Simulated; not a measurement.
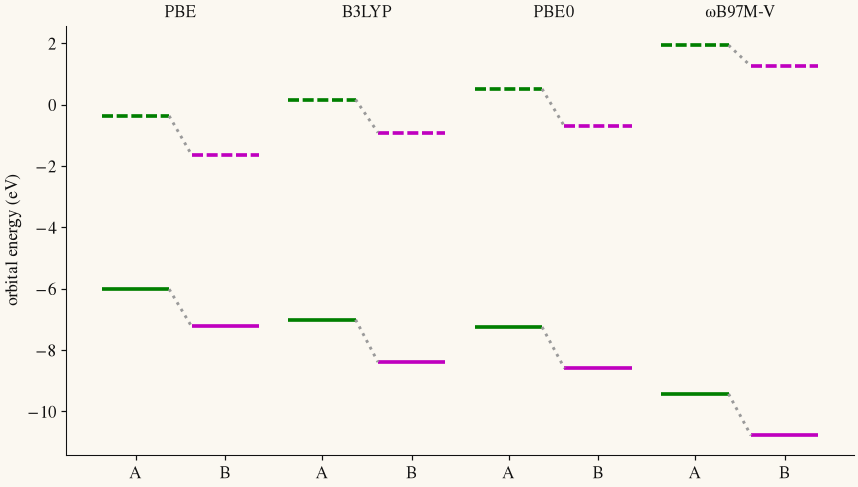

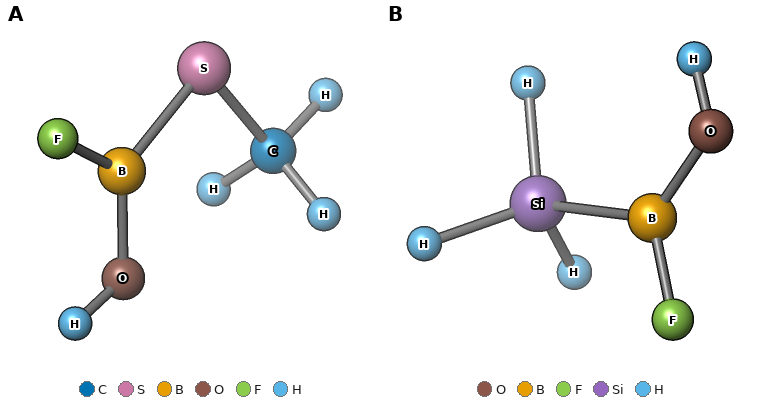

One change: A, CH₄BFOS (SMILES CSB(O)F), becomes B, BSiH₄OF (SMILES OB(F)[SiH3]). CH₃S (bound through S) on B is replaced by SiH₃. HOMO (solid) and LUMO (dashed) computed in def2-TZVPP at PBE0-D4/def2-TZVP geometries, both minima by their frequencies, gas phase. Empty levels above zero depend strongly on the basis.

What does the change do to HOMO and LUMO?

PBE: the HOMO falls by 1.21 eV, the LUMO falls by 1.26 eV, and the separation goes from 5.65 to 5.60 eV. B3LYP: the HOMO falls by 1.38 eV, the LUMO falls by 1.08 eV, and the separation goes from 7.18 to 7.48 eV. PBE0: the HOMO falls by 1.34 eV, the LUMO falls by 1.22 eV, and the separation goes from 7.76 to 7.88 eV. ωB97M-V: the HOMO falls by 1.35 eV, the LUMO falls by 0.68 eV, and the separation goes from 11.36 to 12.04 eV.

Do the functionals agree on the effect?

They agree on the direction for both levels; the HOMO shift lies between −1.38 and −1.21 eV and the LUMO shift between −1.26 and −0.68 eV, while the separations themselves differ by up to 6.4 eV between functionals.

Known limits of this run: one conformer of each flexible molecule.
